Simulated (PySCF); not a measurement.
## NMR shielding calculation of C$_{2}$H$_{10}$Ge$_{2}$

- system: C$_{2}$H$_{10}$Ge$_{2}$, SMILES [CH3][GeH]([CH3])[GeH3]
- method: GIAO HSE06/6-31G* NMR shielding, non-relativistic, gas phase (PySCF 2.14.0)

The geometry comes from this level: GFN2-xTB. It belongs to a series of runs on one base structure; here: HSE06/6-31G*; conv 1e-07. Figures and captions count atoms from 1; the log counts them from 0 in places.

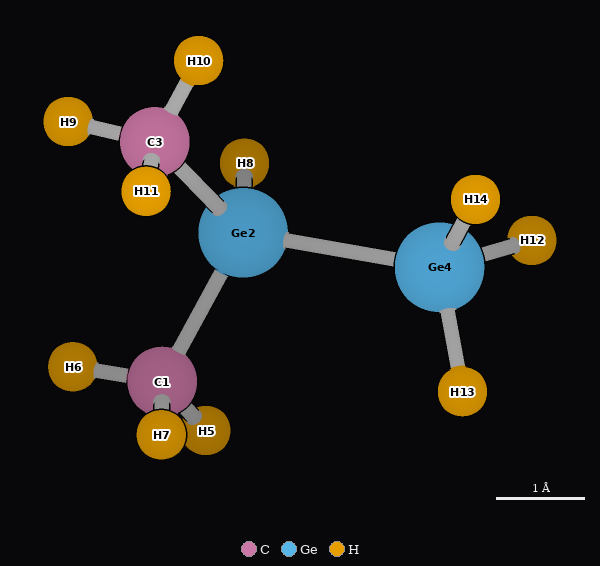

Fig. 1: The structure (ball-and-stick view, seen at a tilt; atoms are numbered from 1 in the order of the input). Sticks mark near contacts.

Input file
```
{"job": {"kind": "nmr", "xc": "HSE06", "basis": "6-31G*", "pop": false, "scf": {"conv": 1e-07}}, "charge": 0, "multiplicity": 1}
C     -1.384918    -1.376017     0.005371
Ge    -0.196662     0.110522    -0.533925
C     -0.757261     1.776635     0.374530
Ge     2.095207    -0.425438    -0.064314
H     -1.141123    -2.288261    -0.532866
H     -2.426289    -1.134592    -0.189135
H     -1.275675    -1.572830     1.069447
H     -0.364207     0.321232    -2.031436
H     -1.772516     2.046231     0.097017
H     -0.103864     2.605533     0.115821
H     -0.724219     1.645434     1.453490
H      2.938781    -0.758609    -1.258612
H      2.255586    -1.614991     0.839346
H      2.856482     0.664677     0.633099
```

The first line tells a small driver script what to run in PySCF; the rest is the geometry in Å.

Run as:
```bash
OMP_NUM_THREADS=1 python <driver script> task.json out
```

Output
```
final grid: 102216 points
cycle   1  E = -4234.9623798063  dE = -1.192e+00  |g| = 6.618e-01  |ddm| = 3.180e+00
cycle   2  E = -4234.9188113628  dE =  4.357e-02  |g| = 7.942e-01  |ddm| = 9.909e-01
cycle   3  E = -4235.0308778368  dE = -1.121e-01  |g| = 4.433e-02  |ddm| = 6.338e-01
cycle   4  E = -4235.0315455410  dE = -6.677e-04  |g| = 1.166e-02  |ddm| = 7.438e-02
cycle   5  E = -4235.0315770476  dE = -3.151e-05  |g| = 3.211e-03  |ddm| = 1.153e-02
cycle   6  E = -4235.0315786842  dE = -1.637e-06  |g| = 5.367e-04  |ddm| = 3.746e-03
cycle   7  E = -4235.0315787720  dE = -8.775e-08  |g| = 8.141e-05  |ddm| = 8.204e-04
converged SCF energy = -4235.0315787720

GIAO shielding tensors (ppm)
atom      isotropic    diamagn.    paramagn.     s11        s22        s33       span
  0 C      194.917     247.561     -52.645    188.777    193.744    202.229     13.452
  1 Ge    1661.205    2758.053   -1096.848   1594.617   1667.768   1721.229    126.611
  2 C      195.014     247.498     -52.484    187.396    195.327    202.320     14.925
  3 Ge    1823.450    2760.378    -936.928   1797.027   1806.671   1866.653     69.626
  4 H       31.977      29.733       2.244     26.213     29.502     40.217     14.004
  5 H       32.003      29.673       2.331     26.240     29.065     40.705     14.464
  6 H       32.039      30.499       1.540     26.758     30.013     39.345     12.587
  7 H       27.850      29.551      -1.701     21.511     22.287     39.754     18.243
  8 H       31.985      29.625       2.360     26.265     28.982     40.707     14.442
  9 H       32.000      29.752       2.248     26.099     29.672     40.228     14.129
 10 H       32.039      30.457       1.582     26.823     29.915     39.379     12.557
 11 H       29.140      29.481      -0.341     22.080     23.290     42.050     19.970
 12 H       29.225      30.291      -1.066     21.972     24.217     41.486     19.514
 13 H       29.222      30.100      -0.878     21.908     24.089     41.669     19.761
```

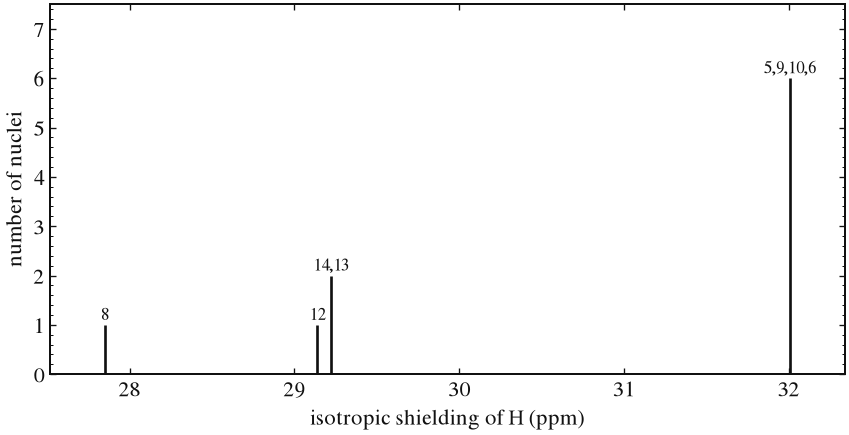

Fig. 2: Isotropic shieldings of the hydrogen nuclei in this fixed geometry, labelled by atom number; shielding grows to the right, so chemical shift grows to the left. The least shielded is H8 (27.9 ppm), the most shielded H11 (32.0 ppm).

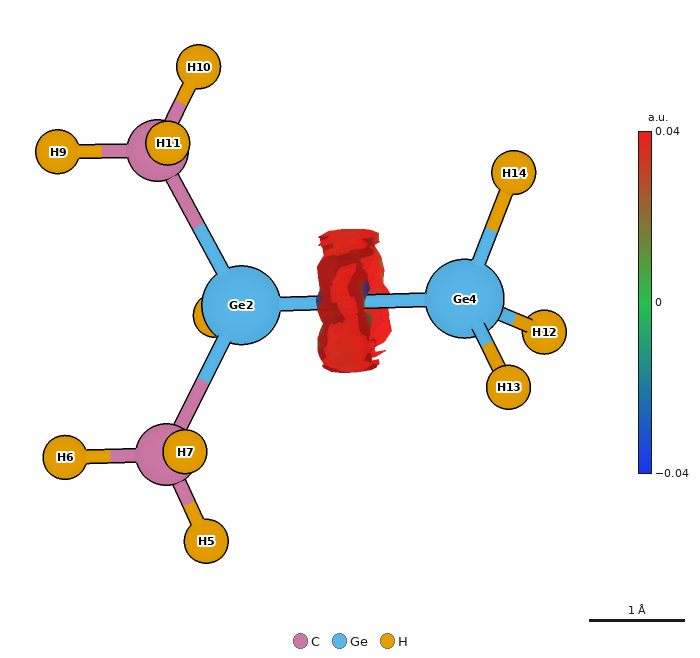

Fig. 3: Non-covalent interaction (NCI) plot: the surface where the reduced density gradient is 0.5, for densities under 0.05 a.u., coloured by sign(λ₂)ρ; seen face on.

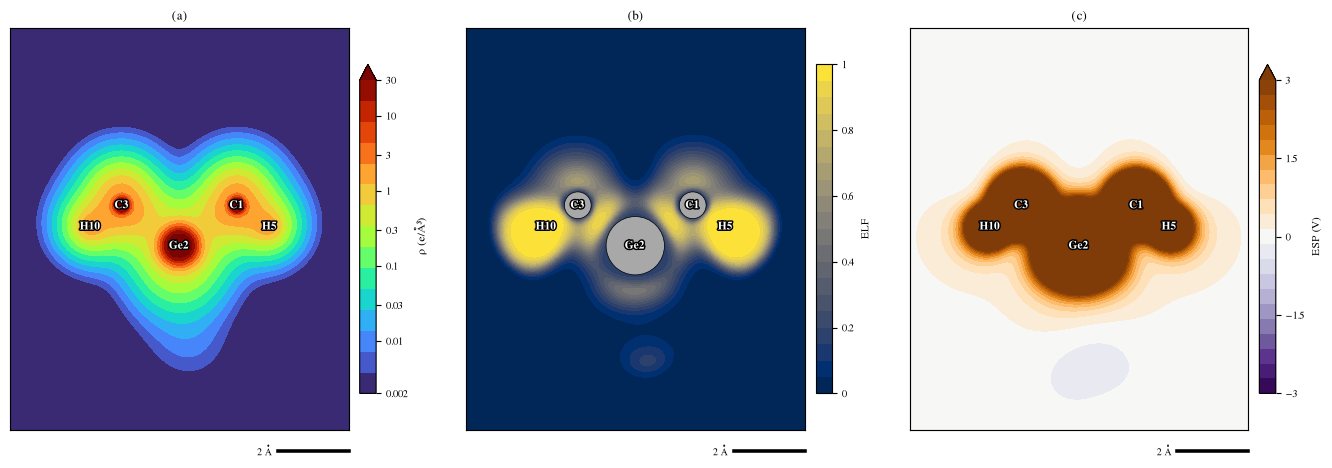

Fig. 4: (a) total electron density; (b) ELF; (c) molecular electrostatic potential on the plane of atoms C1, Ge2 and C3. Grey discs, where drawn, cover atomic cores. The potential has no marked negative region in this plane.

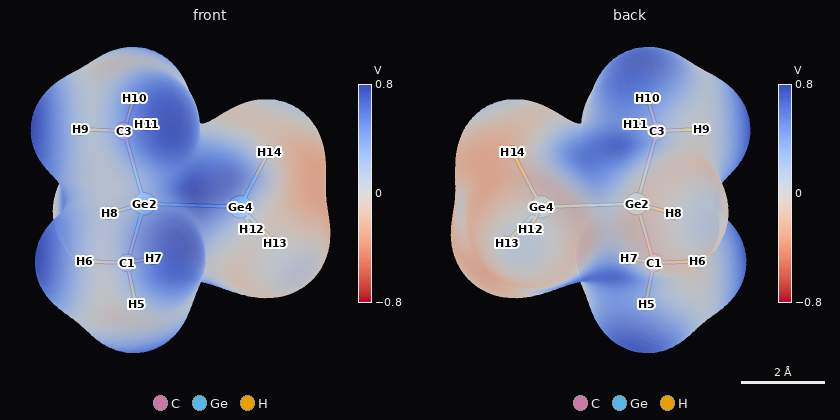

Fig. 5: The molecular electrostatic potential painted on the density surface at 0.002 e/bohr³, seen at a tilt and from behind; red is negative and blue positive. A positive charge is drawn to the negative regions and a negative charge to the positive ones. Its dipole moment is 1.23 D.

Key numbers

| quantity | value |
| --- | --- |
| outcome | converged |
| total energy | −4235.031579 hartree |
| HOMO | −7.36 eV |
| LUMO | 0.50 eV |
| dipole moment | 1.23 D |
| isotropic shielding, C | 194.9 to 195.0 ppm |
| isotropic shielding, Ge | 1661.2 to 1823.5 ppm |
| isotropic shielding, H | 27.9 to 32.0 ppm |
| hardware | 1 CPU thread, shared host |
| wall time | 22 s |
| peak memory | 0.67 GiB |

Remarks

Settings chosen away from the usual ones: HSE06/6-31G*; conv 1e-07. Spin–orbit coupling is left out, which matters for the heavy atoms.

Hardware: one thread of Arm Neoverse V2. The machine was shared with other jobs.
